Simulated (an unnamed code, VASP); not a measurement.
# SiC: VASP beside the unnamed code, part 2 of 2

Aim: how closely do two programs agree when they are given the same cell, functional and k mesh? The cell is generated by rule, not measured, and may not be a known phase. The cell comes out of the VASP series on this material, whose earlier steps may have relaxed, scaled or displaced it; both programs get it as it stands.

VASP 6.6.1 and the unnamed code.

So far. Step 2 (VASP: single point, PBE): The run ends at a pressure of -12.84 GPa, with forces up to 2.8e-4 eV/Å. Step 3 (unnamed code: single point, PBE): The run ends at a pressure of -12.58 GPa, with forces up to 2.5e-4 eV/Å.

## Step 6: unnamed code: band structure, PBE

Level of this step: the unnamed code beside VASP: Kohn-Sham DFT, plane waves, PBE (unnamed code).

The same cell, functional, mesh and smearing now go to the unnamed code, which takes its cutoff from its data sets.

File input.yaml:

```yaml
crystal:
  lattice:
    - [3.220607352, 0.0, 0.0]
    - [0.0, 4.5546265962, 0.0]
    - [0.0, 0.0, 28.2754026476]
  atoms:
    - { symbol: Si, position: [0.0, 0.0463011913, 0.292694616] }
    - { symbol: Si, position: [0.5, 0.4983012379, 0.3352012032] }
    - { symbol: Si, position: [0.0, 0.002048632, 0.3917249695] }
    - { symbol: Si, position: [0.5, 0.4982932763, 0.4456193613] }
    - { symbol: Si, position: [0.0, 0.9997533822, 0.5] }
    - { symbol: Si, position: [0.5, 0.4982932763, 0.5543806387] }
    - { symbol: Si, position: [0.0, 0.002048632, 0.6082750305] }
    - { symbol: Si, position: [0.5, 0.4983012379, 0.6647987968] }
    - { symbol: Si, position: [0.0, 0.0463011913, 0.707305384] }
    - { symbol: C, position: [0.0, 0.7359388183, 0.3359615386] }
    - { symbol: C, position: [0.5, 0.2261604871, 0.285925048] }
    - { symbol: C, position: [0.0, 0.7454553681, 0.4456390971] }
    - { symbol: C, position: [0.5, 0.2493852837, 0.3914493385] }
    - { symbol: C, position: [0.0, 0.7454553681, 0.5543609029] }
    - { symbol: C, position: [0.5, 0.2464780286, 0.5] }
    - { symbol: C, position: [0.0, 0.7359388183, 0.6640384614] }
    - { symbol: C, position: [0.5, 0.2493852837, 0.6085506615] }
    - { symbol: C, position: [0.5, 0.2261604871, 0.714074952] }
hamiltonian:
  xc: pbe
  pseudopotentials: { kind: paw }
kpoints:
  mp_grid: { grid: [7, 5, 1] }
  band_path:
    path:
      - [0.0, 0.0, 0.0]
      - [0.07692, 0.0, 0.0]
      - [0.15385, 0.0, 0.0]
      - [0.26923, 0.0, 0.0]
      - [0.34615, 0.0, 0.0]
      - [0.42308, 0.0, 0.0]
      - [0.5, 0.0, 0.0]
      - [0.5, 0.07692, 0.0]
      - [0.5, 0.19231, 0.0]
      - [0.5, 0.26923, 0.0]
      - [0.5, 0.34615, 0.0]
      - [0.5, 0.46154, 0.0]
      - [0.5, 0.5, 0.0]
      - [0.42308, 0.5, 0.0]
      - [0.30769, 0.5, 0.0]
      - [0.23077, 0.5, 0.0]
      - [0.11538, 0.5, 0.0]
      - [0.03846, 0.5, 0.0]
      - [0.0, 0.5, 0.0]
      - [0.0, 0.38462, 0.0]
      - [0.0, 0.30769, 0.0]
      - [0.0, 0.23077, 0.0]
      - [0.0, 0.11538, 0.0]
      - [0.0, 0.03846, 0.0]
      - [0.03846, 0.03846, 0.0]
      - [0.11538, 0.11538, 0.0]
      - [0.19231, 0.19231, 0.0]
      - [0.30769, 0.30769, 0.0]
      - [0.38462, 0.38462, 0.0]
      - [0.5, 0.5, 0.0]
    npoints: 1
scf:
  occupations: { method: gaussian, width: 0.03 }
  n_extra_bands: 15
efield:
  axis: 3
  dipole_correction: true
  ramp_width: 0.04
output:
  forces: true
  eigenvalues: true
```

The run is started by

```sh
$ dft run input.yaml --threads 8 --pin off --max-ram 18432MiB --backend cpu --events-out ev --progress --plain --runs-dir out
```

Numbers of over 12 decimals in the logs are rounded to 6 here.

What it wrote:

```text
[...]
Crystal: 18 atoms, lattice volume = 414.762 Å³
Basis set: ecut = 420 eV, 8163 PW (Γ), exchange–correlation on 48×64×384 points (8 copies of the dense FFT grid, shifted against one another)
Bands: 51, of which v1, the nominal top of the filled ones, is band 36 counted from 1 (35 counted from 0)
Symmetry: 2 space group operations
[...]
k-point 0: bands = [... 32 lower, 0.7301, 0.8341, 1.2626, 1.3313, 2.7179, 3.1459, 3.8800, 4.4760, ... 11 higher]
  k-point 1: bands = [... 32 lower, 0.4044, 0.4045, 1.1504, 1.3164, 3.0596, 3.4679, 4.1814, 4.4411, ... 11 higher]
  k-point 2: bands = [... 32 lower, -0.1138, -0.0759, 1.0803, 1.1555, 3.6784, 3.8722, 4.3874, 4.6162, ... 11 higher]
  k-point 11: bands = [... 32 lower, -0.2520, -0.1413, 1.5953, 1.7411, 3.1015, 3.2177, 5.1080, 5.1751, ... 11 higher]
[key lines of the parts left out:]
SCF converged after 8 iterations
Free energy (F): -7978.771696 eV
Fermi energy:    1.993398 eV
Dipole field:    D = 0.000025 V/Å  (p = 0.000056 e·Å, saw-weighted, corrected)
Work function:   Φ+ = 5.0405 eV   Φ− = 5.0412 eV
```

The job ended after 8.9 s (8 threads of Arm Neoverse V2, shared host; peak memory 1.4 GiB).

## Step 7: Side by side

What differs besides the data sets and the points named for the pairs above, as far as they apply: the cutoff is 420 eV in the unnamed code and 440 eV in VASP (PREC = Normal, projectors in real space). Total energies have different zeros and are not compared.

Both answers:

| quantity | unnamed code | VASP | difference |
| --- | --- | --- | --- |
| gap over the path points (eV) | 0.101 | 0.093 | +0.008 |

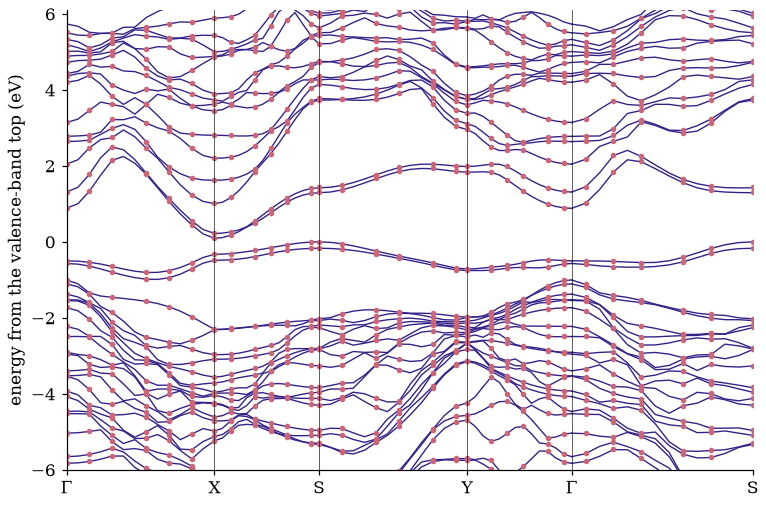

Bands from VASP (lines) and levels from the unnamed code (dots). Dots without a line are higher empty bands that the VASP plot leaves out.

Levels at points of the path, from each program's valence-band top (eV; 4 filled, then empty):

| k (reciprocal lattice) | unnamed code | VASP |
| --- | --- | --- |
| 0.000 0.000 0.000 | -1.10 -0.99 -0.57 -0.50 0.89 1.32 2.05 | -1.11 -1.00 -0.57 -0.50 0.88 1.31 2.04 |
| 0.077 0.000 0.000 | -1.37 -1.34 -0.64 -0.53 1.33 1.78 2.48 | -1.38 -1.34 -0.64 -0.54 1.33 1.77 2.47 |
| 0.154 0.000 0.000 | -1.85 -1.46 -0.80 -0.65 2.15 2.50 2.75 | -1.86 -1.46 -0.80 -0.65 2.15 2.50 2.74 |
| 0.269 0.000 0.000 | -2.51 -1.56 -0.98 -0.80 1.78 1.81 2.47 | -2.51 -1.57 -0.98 -0.81 1.78 1.81 2.47 |
| 0.346 0.000 0.000 | -2.64 -1.70 -0.94 -0.76 1.07 1.14 1.85 | -2.64 -1.71 -0.95 -0.76 1.06 1.14 1.84 |
| 0.423 0.000 0.000 | -2.59 -1.97 -0.71 -0.55 0.45 0.56 1.24 | -2.59 -1.97 -0.71 -0.55 0.45 0.55 1.23 |
| 0.500 0.000 0.000 | -2.31 -2.30 -0.48 -0.33 0.10 0.23 1.01 | -2.31 -2.30 -0.48 -0.33 0.09 0.22 1.00 |
| 0.500 0.077 0.000 | -2.29 -2.28 -0.47 -0.31 0.18 0.27 1.17 | -2.29 -2.29 -0.47 -0.31 0.17 0.26 1.16 |
| 0.500 0.192 0.000 | -2.22 -2.22 -0.39 -0.23 0.50 0.56 1.85 | -2.23 -2.23 -0.39 -0.23 0.49 0.55 1.84 |
| 0.500 0.269 0.000 | -2.19 -2.17 -0.30 -0.15 0.77 0.88 2.33 | -2.20 -2.17 -0.30 -0.15 0.76 0.87 2.32 |

At this near-relaxed geometry the largest component of a force difference is 15 meV/Å. Among the levels compared (up to four filled and three empty ones at each point), filled levels agree within 8 meV and empty ones within 11 meV.

## Step 8: Results

```json
{
 "difference in gap on the k mesh (single point, PBE)": "0.0051 eV",
 "difference in gap over the path points (band structure, PBE)": "0.0075 eV"
}
```

The difference in gap over the path points is 0.0075 eV (band structure, PBE), within the 0.08 eV picked in this series as the mark of a large difference. How closely two codes agree says nothing of how well the functional describes the real material.

[Lines on the potential files, build, host, timing and source positions are cut from VASP's logs without a mark.]

[Logs are printed without paths, hosts, clocks, repeated set-up lines and the standing remarks that a program may print on its own settings, such as how far it seeks lower states.]

[Hosts, paths, dates, database ids (printed as entryN), source tags and the programs' standing remarks are cut or masked in the printed files.]
